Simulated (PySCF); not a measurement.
**B2H4O2: geometry relaxation**

B2H4O2, SMILES BB(O)O, computed with PBE0-D3(BJ)/def2-SVP geometry optimisation, gas phase (PySCF 2.14.0).

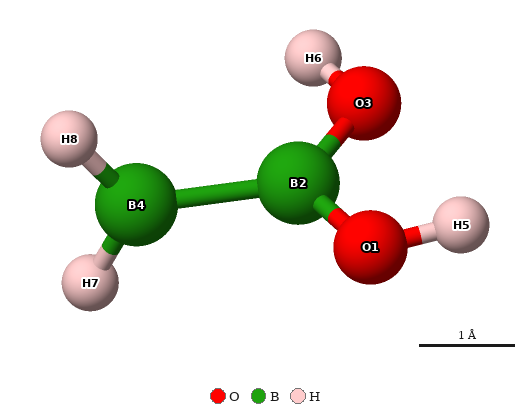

*The input geometry (ball-and-stick view, seen at a tilt; atoms are numbered from 1 in the order of the input).*

Key numbers:

```json
{"quantity": "outcome", "value": "converged"}
{"quantity": "total energy", "value": "−202.230228 hartree"}
{"quantity": "dipole moment", "value": "1.66 D"}
{"quantity": "point group", "value": "Cs"}
{"quantity": "hardware", "value": "1 CPU thread, shared host"}
{"quantity": "wall time", "value": "11 s"}
{"quantity": "peak memory", "value": "0.39 GiB"}
```

The input:
```
{"job": {"xc": "PBE0", "basis": "def2-SVP", "d3": "d3bj", "grid": 2, "kind": "geom", "shake": 0.01}, "charge": 0, "multiplicity": 1}
O     -1.062870    -1.169433    -0.512592
B     -0.361580    -0.114397    -0.029022
O     -1.120621     0.880154     0.564940
B      1.349944    -0.088875    -0.171555
H     -2.030343    -1.048183    -0.386515
H     -0.626725     1.632176     0.928083
H      2.024772    -0.534922     0.661308
H      1.873500     0.414926    -1.082548
```

The first line tells a small driver script what to run in PySCF; the rest is the geometry in Å.

Launch command:
```bash
OMP_NUM_THREADS=1 python <driver script> task.json out
```

Log:
```
step   0  E = -202.22726979  max force = 0.031531
step   1  E = -202.23014571  max force = 0.006871
step   2  E = -202.23022412  max force = 0.001207
step   3  E = -202.23022613  max force = 0.000605
step   4  E = -202.23022833  max force = 0.000155
optimisation converged
```

Trajectory as extended XYZ (Å, eV, eV/Å), 5 frames, from step=0 to step=4:
```
8
Properties=species:S:1:pos:R:3:forces:R:3 step=0 energy=-5502.88430
O    -1.0629   -1.1694   -0.5126   -0.7390  -0.1034  -0.0672
B    -0.3616   -0.1144   -0.0290   -0.1915   0.4676   0.3022
O    -1.1206    0.8801    0.5649    0.4747   0.1535   0.0405
B     1.3499   -0.0889   -0.1716   -1.6214   0.0240   0.0514
H    -2.0303   -1.0482   -0.3865    0.8537  -0.0587  -0.0564
H    -0.6267    1.6322    0.9281   -0.1830  -0.4474  -0.2437
H     2.0248   -0.5349    0.6613    0.8206  -0.5095   0.8907
H     1.8735    0.4149   -1.0825    0.5860   0.4739  -0.9175
8
Properties=species:S:1:pos:R:3:forces:R:3 step=1 energy=-5502.96256
O    -1.0639   -1.2059   -0.5566    0.3533   0.1180   0.0382
B    -0.4226   -0.1157   -0.0452   -0.1156  -0.1867  -0.1117
O    -1.2053    0.8581    0.5119   -0.1297  -0.0541  -0.0068
B     1.2716   -0.0744   -0.1629    0.1618   0.0091  -0.0160
H    -2.0146   -1.1230   -0.4481   -0.3119  -0.0028   0.0236
H    -0.7187    1.6080    0.8552    0.0704   0.1254   0.0578
H     1.9937   -0.5414    0.6915   -0.0113   0.0044  -0.0068
H     1.8405    0.4338   -1.1061   -0.0169  -0.0132   0.0217
8
Properties=species:S:1:pos:R:3:forces:R:3 step=2 energy=-5502.96469
O    -1.0644   -1.2039   -0.5569    0.0097   0.0456   0.0176
B    -0.4240   -0.1151   -0.0482   -0.0276  -0.0621  -0.0286
O    -1.2094    0.8577    0.5122    0.0003   0.0277   0.0173
B     1.2784   -0.0740   -0.1641    0.0002   0.0038  -0.0024
H    -2.0219   -1.1276   -0.4476    0.0308  -0.0040  -0.0024
H    -0.7241    1.6110    0.8583   -0.0016  -0.0088  -0.0058
H     1.9975   -0.5417    0.6916   -0.0068   0.0002   0.0024
H     1.8484    0.4331   -1.1058   -0.0049  -0.0025   0.0019
8
Properties=species:S:1:pos:R:3:forces:R:3 step=3 energy=-5502.96475
O    -1.0617   -1.2041   -0.5585   -0.0275   0.0308   0.0154
B    -0.4257   -0.1148   -0.0487    0.0311  -0.0028  -0.0079
O    -1.2086    0.8597    0.5138   -0.0138  -0.0100  -0.0007
B     1.2764   -0.0731   -0.1642   -0.0034   0.0012   0.0024
H    -2.0193   -1.1319   -0.4493    0.0118  -0.0077  -0.0041
H    -0.7206    1.6117    0.8587   -0.0010  -0.0113  -0.0065
H     1.9929   -0.5413    0.6933    0.0019   0.0008   0.0015
H     1.8472    0.4333   -1.1055    0.0007  -0.0011   0.0000
8
Properties=species:S:1:pos:R:3:forces:R:3 step=4 energy=-5502.96481
O    -1.0620   -1.2028   -0.5589   -0.0021  -0.0080  -0.0054
B    -0.4247   -0.1149   -0.0493    0.0039   0.0057  -0.0009
O    -1.2097    0.8577    0.5132   -0.0014   0.0009   0.0029
B     1.2772   -0.0726   -0.1640   -0.0011   0.0002   0.0026
H    -2.0191   -1.1307   -0.4487   -0.0036  -0.0017  -0.0007
H    -0.7225    1.6100    0.8583    0.0006   0.0021   0.0009
H     1.9929   -0.5405    0.6943    0.0023   0.0015   0.0006
H     1.8484    0.4333   -1.1053    0.0014  -0.0007   0.0000
```

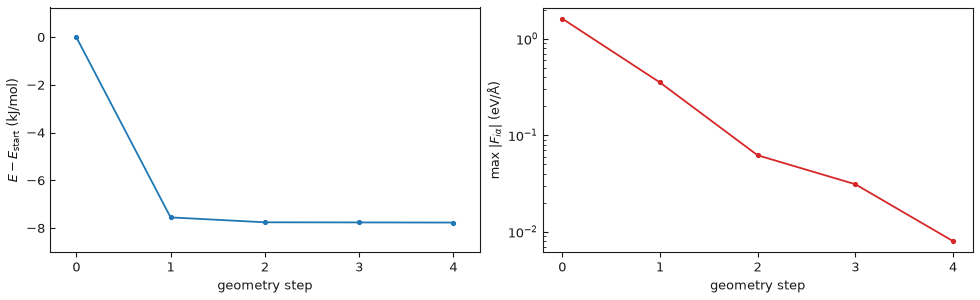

*Progress of the relaxation, step by step (steps are counted from 0).*

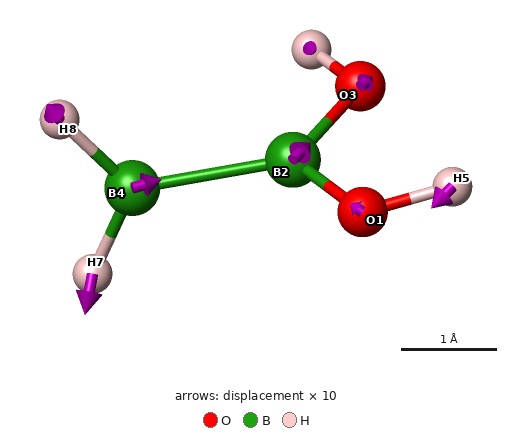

*The starting structure with the displacements as pink arrows, magnified 10 times (ball-and-stick view, seen at a tilt). The two geometries are laid on each other by the best rigid fit.*

After 4 geometry steps the energy has fallen by 7.77 kJ/mol. Largest force component: 1.6 eV/Å at the start, 0.008 eV/Å at the end. The largest move after the best rigid fit is that of H7, 0.044 Å. By element the largest moves are H 0.044 Å, B 0.035 Å, O 0.021 Å. Among the contacts that change: B4–H7 1.161 → 1.212 Å, B4–H8 1.165 → 1.212 Å, O1–H5 0.983 → 0.966 Å, B2–O3 1.385 → 1.371 Å. Among the angles that change: O1–B2–B4 119.8° → 117.5°, H7–B4–H8 117.8° → 115.7°. (Atoms are counted from 1 in the order of the input.)

Hardware: one thread of Arm Neoverse V1. The machine was shared with other jobs.
